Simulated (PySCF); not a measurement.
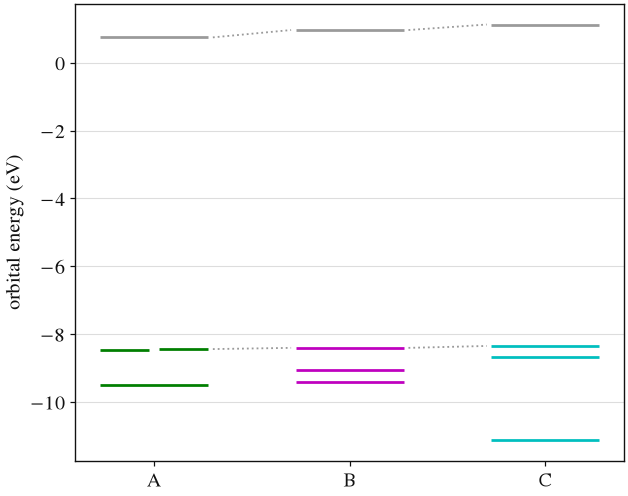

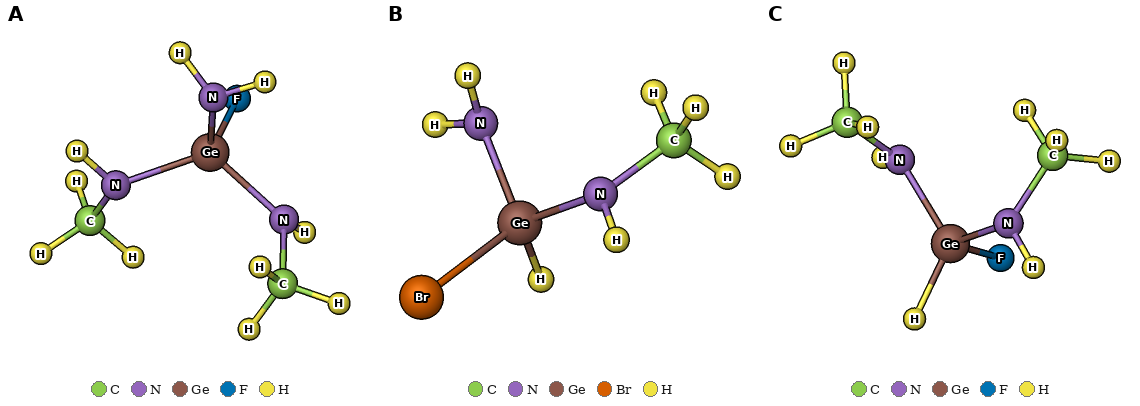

Related molecules: A is C₂H₁₀FGeN₃, SMILES C[NH][Ge]([NH2])([F])[NH]C, singlet; B is CH₇BrGeN₂, SMILES C[NH][Ge@H]([NH2])[Br], singlet; C is C₂H₉FGeN₂, SMILES C[NH][GeH]([F])[NH]C, singlet. Frontier orbital energies, CAM-B3LYP/def2-SVPD, PySCF 2.14.0, at a GFN2-xTB geometry (no frequency check); drawn are at most three filled levels and, in grey, the LUMO with any level within 0.03 eV of it; dotted lines join the HOMOs and the LUMOs.

### What does the change do to the frontier levels?

From A to B the HOMO hardly moves and the LUMO rises by 0.22 eV, so the separation goes from 9.19 to 9.37 eV. From A to C the HOMO rises by 0.09 eV and the LUMO rises by 0.38 eV, so the separation goes from 9.19 to 9.47 eV.

Limits of at least one run: empty levels above zero depend strongly on the basis; one conformer of a flexible molecule; spin-orbit coupling is left out, and with Br it can shift these levels and split any degenerate set; the tight-binding geometry is rougher than a DFT one and adds to the error.

Timing: 3 timed runs behind this (TDDFT CAM-B3LYP/def2-SVPD; inputs of 12 to 17 atoms) took 75 s to 1.8 min of wall time each, on one thread of Arm Neoverse V2. The hosts were shared, so the times are rough.
